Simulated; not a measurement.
BCuHN2 (SMILES [N]=N[BH][Cu]) (doublet)

The calculation's input:

```
crystal:
  periodic: [false, false, false]
  atoms:
    - symbol: B
      position_ang: [-2.748700, 1.307379, 1.292046]
    - symbol: Cu
      position_ang: [-0.912216, 0.673939, 1.170501]
    - symbol: N
      position_ang: [-3.271600, 3.670454, 0.510517]
    - symbol: "N"
      position_ang: [-3.053757, 2.606331, 0.865967]
    - symbol: H
      position_ang: [-3.682373, 0.667887, 1.713839]
basis:
  gaussian:
    orbitals: def2-TZVPD
total_charge: 0
magnetization:
  spin_polarized: true
  initial_magnetization: 1
hamiltonian:
  xc: pbe0
output: {forces: true, orbitals: {seedname: orbitals}}
```

Run with:

```sh
dft run input.yaml --threads 1 --pin off --max-ram 2610MiB --events-out events.jsonl --progress --plain --runs-dir runs
```

Geometry: PBE0-D3(BJ)/def2-SVP.

Level of theory: isolated molecule in a Gaussian basis; Kohn-Sham density functional theory, functional PBE0.

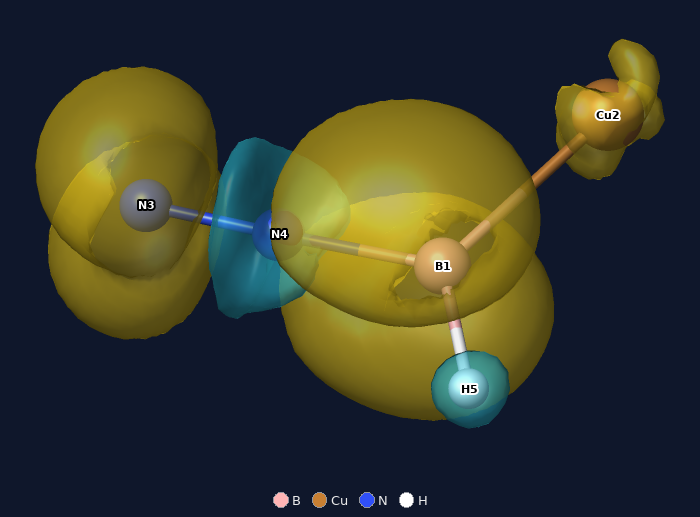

Figure 1. Isosurfaces of the spin density (α minus β) at +0.02 (yellow) and −0.02 e/Å³ (cyan), seen at a tilt.

### Describe the spin distribution.

The unpaired spin (1 electron) lies mostly on N3 (about 0.5), B1 (about 0.4) and N4 (about 0.1), in electrons by Hirshfeld's partition.

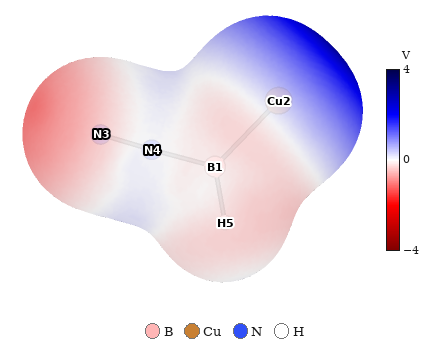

Figure 2. The electrostatic potential painted on the density surface at 0.002 e/bohr³, seen across its widest extent; red is negative and blue positive.

### Describe the electrostatic potential map.

The most negative region (about −1.0 V) lies over N3, the most positive (about +3.1 V) over Cu2. N3 is a likely acceptor of a hydrogen bond.

### What dipole moment does the calculation give?

Its dipole moment is 3.07 D.

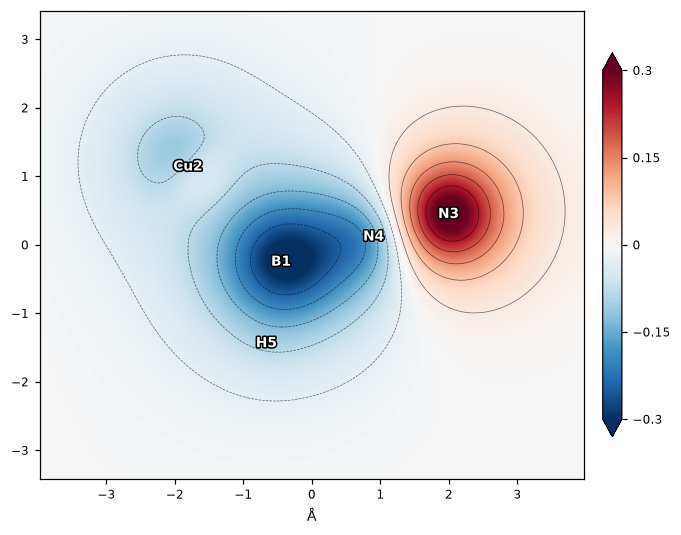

Figure 3. The LUMO (β) on a plane 0.8 Å above the molecular plane (values in Å⁻³ᐟ²; the overall sign is arbitrary).

### Describe this orbital and give its energy.

It lies mainly on B1 (about 35 %), N3 (about 30 %), Cu2 (about 15 %) and N4 (about 15 %); it changes sign across the molecular plane (π type); π-bonding across B1–Cu2 and B1–N4; π-antibonding (a node) across N3–N4. Its energy is −2.25 eV.

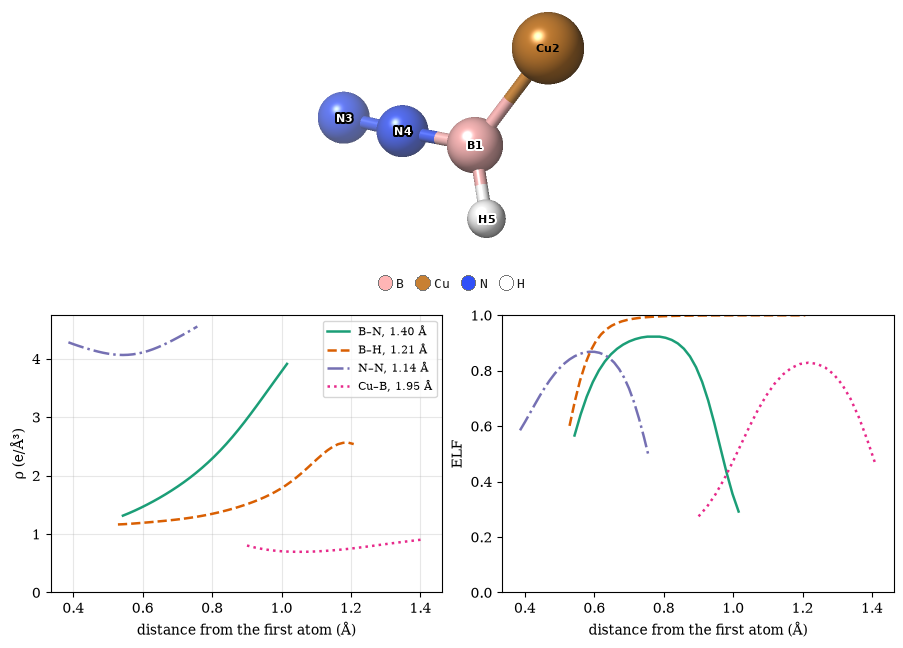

Figure 4. Electron density and ELF along straight lines between neighbouring atoms. The curves leave out the atomic cores. The structure is drawn too.

### Compare the contacts.

B–N (1.40 Å): the density is about 1.8 e/Å³ at the midpoint; the ELF peaks at about 0.90 between the atoms, as expected for a polar covalent bond.
B–H (1.21 Å): ρ at the midpoint is about 1.2 e/Å³; the ELF climbs to about 1 towards the hydrogen, as it does in any bond to H: an ordinary covalent bond to hydrogen.
N–N (1.14 Å): ρ is about 4.1 e/Å³ halfway; the ELF peaks at about 0.85 between the atoms; a short, multiple covalent bond.
Cu–B (1.95 Å): ρ at the midpoint is about 0.72 e/Å³; the ELF peaks at about 0.85 in the valence shell of B, 0.7 Å from its nucleus, and is about 0.40 at the midpoint.

Cost: the run behind this (5 atoms in its input) took 14 s of wall time on one thread of Arm Neoverse V1. The host was shared, and the program was a development build.
